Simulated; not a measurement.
## Electronic structure of C$_{2}$H$_{5}$CuOSi (SMILES CC[Si](=O)[Cu]) in real space

The calculation's input:

```
crystal:
  periodic: [false, false, false]
  atoms:
    - {symbol: C, position_ang: [0.923158, 1.921753, -1.438406]}
    - {symbol: C, position_ang: [0.155208, 1.600437, -0.157020]}
    - {symbol: Cu, position_ang: [-2.079380, 0.824233, -2.596837]}
    - {symbol: O, position_ang: [-2.255310, -0.078268, 0.658897]}
    - {symbol: Si, position_ang: [-1.482876, 0.668440, -0.475970]}
    - {symbol: H, position_ang: [1.331244, 1.005157, -1.912156]}
    - {symbol: H, position_ang: [0.261709, 2.403098, -2.193522]}
    - {symbol: H, position_ang: [1.773047, 2.610587, -1.255062]}
    - {symbol: H, position_ang: [0.745776, 0.997849, 0.565339]}
    - {symbol: H, position_ang: [-0.142347, 2.527456, 0.384206]}
basis:
  gaussian:
    orbitals: def2-TZVPD
hamiltonian:
  xc: {name: PBE0}
output: {forces: true, orbitals: {seedname: orbitals}}
```

Launched as:

```sh
dft run input.yaml --threads 2 --pin off --max-ram 4350MiB --events-out events.jsonl --progress --plain --runs-dir runs
```

Geometry: PBE-D3(BJ)/def2-SVP.

Method: isolated molecule in a Gaussian basis; Kohn-Sham density functional theory, functional PBE0.

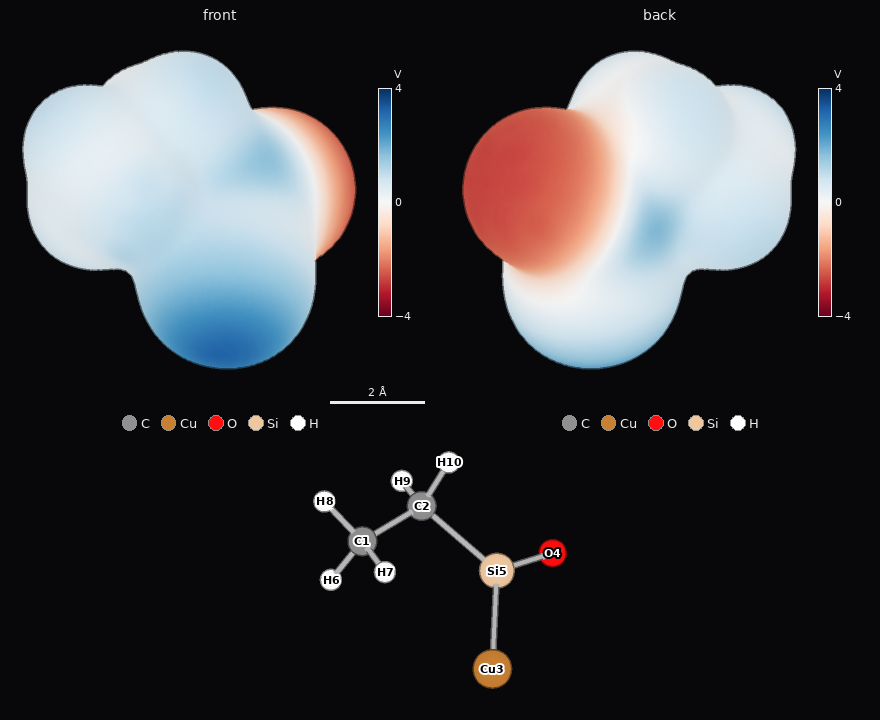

Figure 1. The molecular electrostatic potential painted on the density surface at 0.002 e/bohr³, seen from the front and from behind; the colour scale runs from red (negative) to blue (positive). The bare structure is drawn below in the same view.

Question: Which sites attract a positive test charge, and which a negative one?

Answer: A positive charge is drawn to the negative regions and a negative charge to the positive ones. The most negative region (about −2.7 V, or −62 kcal/mol for a unit charge) lies over O4, the most positive (about +3.1 V, or +71 kcal/mol for a unit charge) over Cu3. O4 is a likely acceptor of a hydrogen bond.

Question: What dipole moment does the calculation give?

Answer: Its dipole moment is 6.07 D.

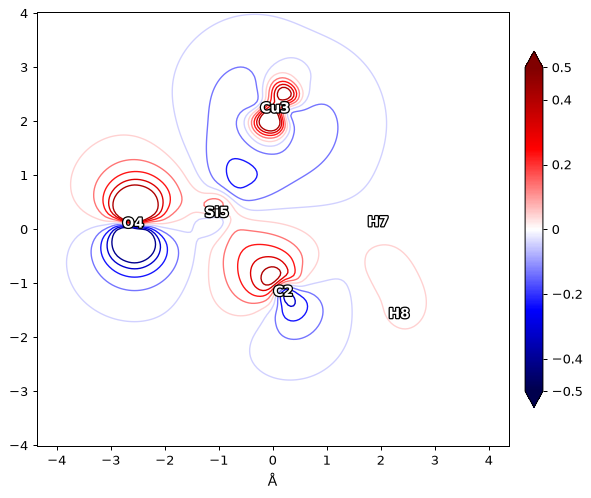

Figure 2. The HOMO on the plane of atoms C2, Si5 and Cu3 (values in Å⁻³ᐟ²; the overall sign is arbitrary).

Question: What is the character of this orbital?

Answer: It lies mainly on O4 (about 35 %), Cu3 (about 30 %), Si5 (about 20 %) and C2 (about 10 %). Its energy is −6.52 eV.

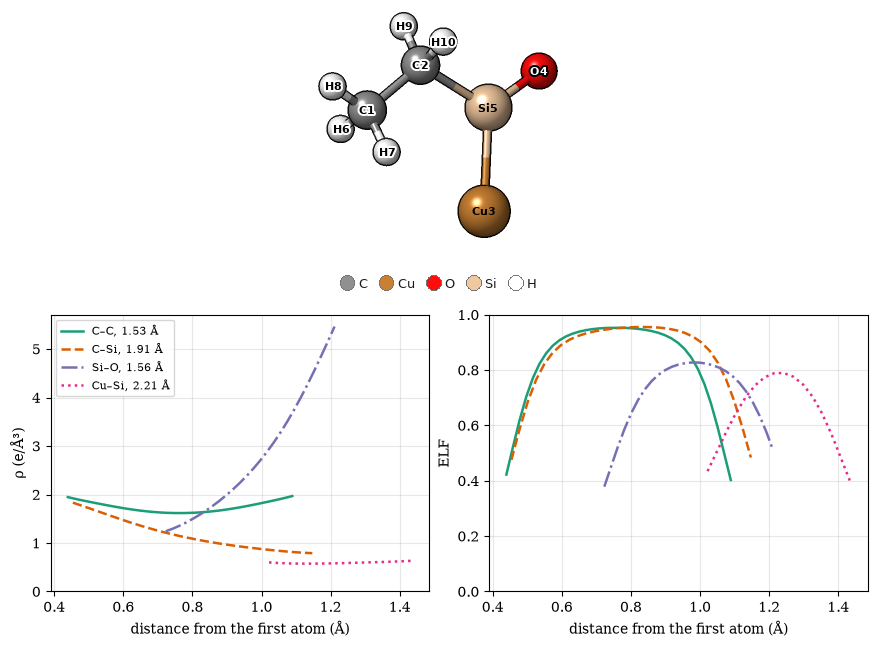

Figure 3. Total electron density and ELF along straight lines between neighbouring atoms. The curves leave out the atomic cores. The structure is drawn too.

Question: Compare the contacts.

Answer: C–C (1.53 Å): the density is about 1.6 e/Å³ at the midpoint; the ELF peaks at about 0.95 between the atoms (a shared electron pair).
C–Si (1.91 Å): ρ is about 0.91 e/Å³ halfway; the ELF peaks at about 0.95 between the atoms, as expected for localised, covalent bonding.
Si–O (1.56 Å): the density is about 1.4 e/Å³ at the midpoint; the ELF peaks at about 0.85 between the atoms; a short, strongly polar bond.
Cu–Si (2.21 Å): ρ is about 0.58 e/Å³ halfway; the ELF peaks at about 0.80 between the atoms.

Cost: the run behind this (10 atoms in its input) needed 15 s (wall time) on 2 threads of Arm Neoverse V1. The host was shared, and the program was a development build.
